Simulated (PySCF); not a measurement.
# NMR shielding calculation, with input and output: C$_{4}$H$_{8}$O$_{3}$

System: C$_{4}$H$_{8}$O$_{3}$, SMILES COC(C=O)OC.
Method: GIAO PBE/pcSseg-1 NMR shielding, non-relativistic, gas phase (PySCF 2.14.0).

The geometry comes from this level: GFN2-xTB, MD frame at 6016.5 fs, 900 K. Figures and captions count atoms from 1; the log counts them from 0 in places.

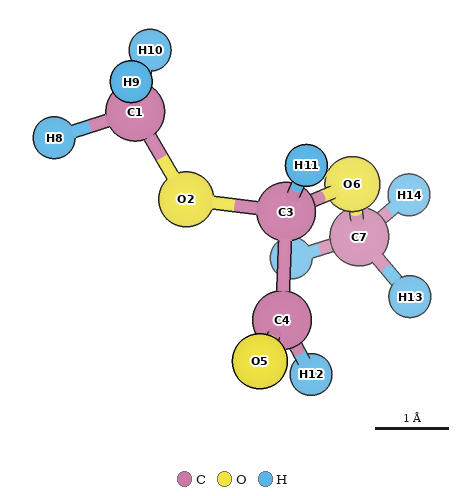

**Figure 1.** The structure (ball-and-stick view, seen at a tilt; atoms are numbered from 1 in the order of the input).

### Input file
```
{"job": {"kind": "nmr", "xc": "PBE", "basis": "pcSseg-1", "pop": false}, "charge": 0, "multiplicity": 1}
C     -5.804706    -1.823989     2.383537
O     -4.427309    -1.460651     2.607714
C     -3.985294    -0.670692     3.682166
C     -2.616603    -1.378178     3.859867
O     -2.316422    -2.457971     4.380334
O     -3.976077     0.750790     3.608241
C     -3.052820     1.420841     2.800072
H     -5.676274    -2.573517     1.463945
H     -6.387270    -2.421006     3.070405
H     -6.475797    -1.041544     2.126227
H     -4.711260    -0.982276     4.617949
H     -1.625707    -0.603347     3.368353
H     -2.172483     1.375261     3.570970
H     -3.365217     2.411925     2.917278
H     -2.907385     0.959784     1.851263
```

The first line tells a small driver script what to run in PySCF; the rest is the geometry in Å.

Launched with:
```bash
OMP_NUM_THREADS=1 python <driver script> task.json out
```

### The program's output
```
coarse grid: 12568 points
cycle   1  E = -381.9645904457  dE =  7.373e-01  |g| = 1.135e+00  |ddm| = 3.289e+00
cycle   2  E = -380.0269352755  dE =  1.938e+00  |g| = 3.183e+00  |ddm| = 3.732e+00
cycle   3  E = -382.1271967127  dE = -2.100e+00  |g| = 6.190e-01  |ddm| = 3.276e+00
cycle   4  E = -382.1958185402  dE = -6.862e-02  |g| = 2.524e-01  |ddm| = 6.338e-01
cycle   5  E = -382.2063256816  dE = -1.051e-02  |g| = 5.930e-02  |ddm| = 1.745e-01
cycle   6  E = -382.2070227971  dE = -6.971e-04  |g| = 2.339e-02  |ddm| = 5.047e-02
cycle   7  E = -382.2071321370  dE = -1.093e-04  |g| = 7.962e-03  |ddm| = 1.852e-02
cycle   8  E = -382.2071421681  dE = -1.003e-05  |g| = 3.463e-03  |ddm| = 7.261e-03
cycle   9  E = -382.2071443702  dE = -2.202e-06  |g| = 7.618e-04  |ddm| = 2.647e-03
final grid: 121432 points
cycle  10  E = -382.3087844339  dE =  4.256e-05  |g| = 2.760e-02  |ddm| = 3.110e-02
cycle  11  E = -382.3079817805  dE =  8.027e-04  |g| = 7.089e-02  |ddm| = 5.632e-02
cycle  12  E = -382.3088822817  dE = -9.005e-04  |g| = 1.448e-02  |ddm| = 4.696e-02
cycle  13  E = -382.3089222230  dE = -3.994e-05  |g| = 1.243e-03  |ddm| = 9.134e-03
cycle  14  E = -382.3089225155  dE = -2.925e-07  |g| = 4.025e-04  |ddm| = 1.284e-03
cycle  15  E = -382.3089225531  dE = -3.767e-08  |g| = 1.172e-04  |ddm| = 4.079e-04
cycle  16  E = -382.3089225552  dE = -2.119e-09  |g| = 5.148e-05  |ddm| = 1.191e-04
cycle  17  E = -382.3089225557  dE = -5.053e-10  |g| = 1.016e-05  |ddm| = 4.569e-05
```

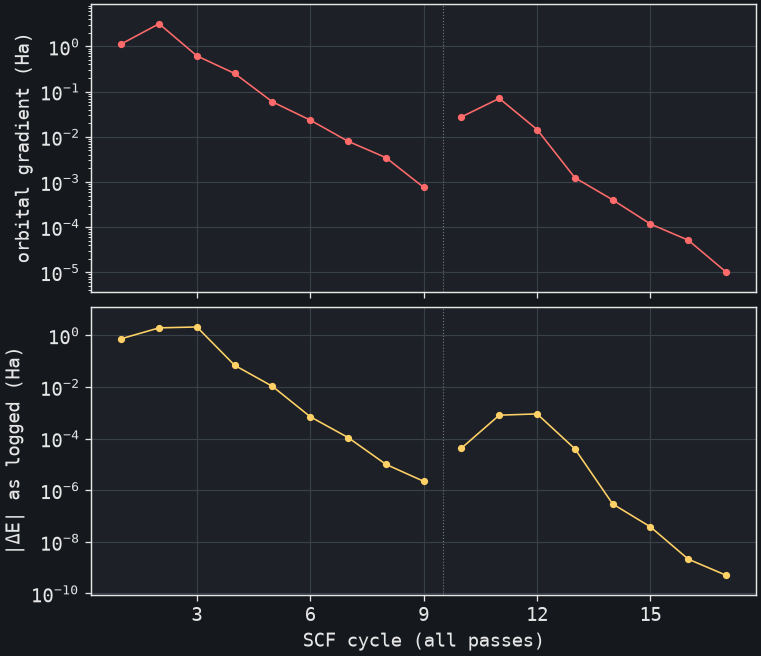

**Figure 2.** Convergence of the self-consistent field: orbital gradient and size of the energy change against the SCF cycle. The dotted line marks the change from a coarse to the final integration grid. The first 9 cycles use a coarse grid, the final grid takes over at cycle 10, and the field converges after 17 cycles in all.

```
converged SCF energy = -382.3089225557

GIAO shielding tensors (ppm)
atom      isotropic    diamagn.    paramagn.     s11        s22        s33       span
  0 C      116.488     229.219    -112.731     74.360     92.572    182.532    108.172
  1 O      245.584     410.385    -164.801    179.077    268.076    289.600    110.523
  2 C       65.769     230.205    -164.436     33.417     69.797     94.091     60.674
  3 C      -23.639     258.406    -282.045   -114.528    -34.241     77.854    192.382
  4 O     -354.335     395.327    -749.662   -966.319   -412.926    316.239   1282.559
  5 O      254.740     381.389    -126.649    195.085    260.626    308.509    113.424
  6 C      126.316     242.515    -116.199    101.445    109.615    167.888     66.443
  7 H       25.793      26.108      -0.315     21.568     23.894     31.918     10.350
  8 H       28.237      21.005       7.231     25.060     26.084     33.567      8.507
  9 H       28.237      25.457       2.780     24.094     26.300     34.318     10.224
 10 H       24.788      17.143       7.645     20.226     25.841     28.297      8.071
 11 H       18.637      32.612     -13.974     14.941     19.635     21.336      6.396
 12 H       23.983      30.647      -6.664     18.200     22.934     30.816     12.616
 13 H       28.008      28.945      -0.936     24.706     26.676     32.643      7.937
 14 H       27.274      34.108      -6.834     23.432     25.596     32.795      9.363
```

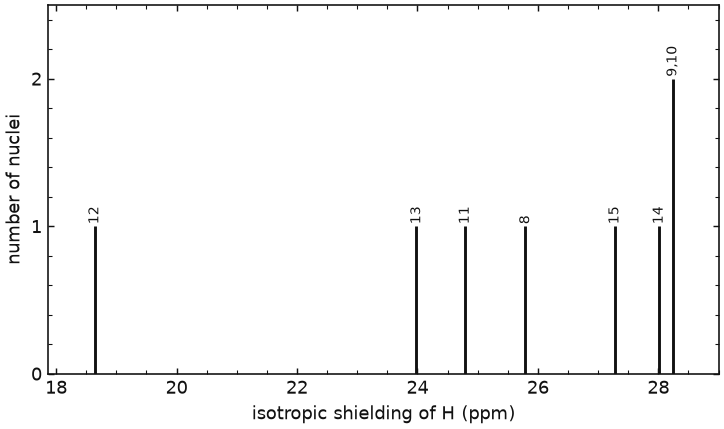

**Figure 3.** Isotropic shieldings of the hydrogen nuclei in this fixed geometry, labelled by atom number; shielding grows to the right, so chemical shift grows to the left. The least shielded is H12 (18.6 ppm), the most shielded H10 (28.2 ppm).

### Key numbers

```csv
quantity,value
outcome,converged
total energy,−382.308923 hartree
HOMO,−5.55 eV
LUMO,−2.45 eV
dipole moment,2.84 D
"isotropic shielding, C",−23.6 to 126.3 ppm
"isotropic shielding, O",−354.3 to 254.7 ppm
"isotropic shielding, H",18.6 to 28.2 ppm
hardware,"1 CPU thread, shared host"
wall time,26 s
peak memory,0.57 GiB
```

Hardware used: one thread of AMD EPYC 7B13. The machine was shared with other jobs.
